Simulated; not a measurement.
# Where in k electrons pass: Al(110) / 2 x (2 Ir(110), 2 Al(110)) / Al(110)

Electrons pass Al(110) / 2 x (2 Ir(110), 2 Al(110)) / Al(110) along the stacking direction (PBE). Each point is one wave vector in the plane, which is kept on the way through; one spin is counted, at 0.01 eV from the Fermi level. The mesh has 26 × 18 points. All parts share one lattice in the plane, so those that would have another are stretched or squeezed there. The atoms stand where they were built, without relaxation. Spin–orbit coupling is left out.

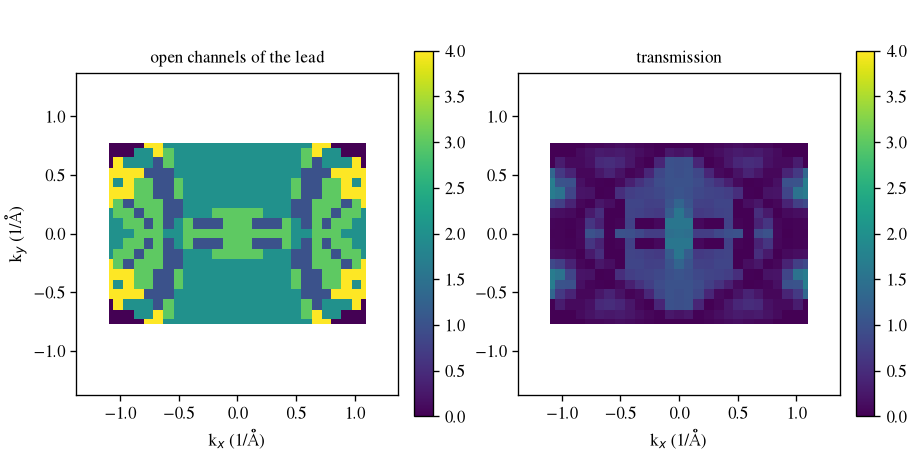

Averaged over the zone the lead offers 2.19 channels a cell and 0.43 passes, 20 %. Over 4 % of the zone the lead has no channel at this energy, so nothing can pass there.

Values given without a source come from calculations.

The run (SCF and transmission, PBE, Al7Ir2, 18 atoms, k-mesh 13×9×1, cutoff 420 eV) took 8.6 min on 4 threads of Arm Neoverse V1, shared host.
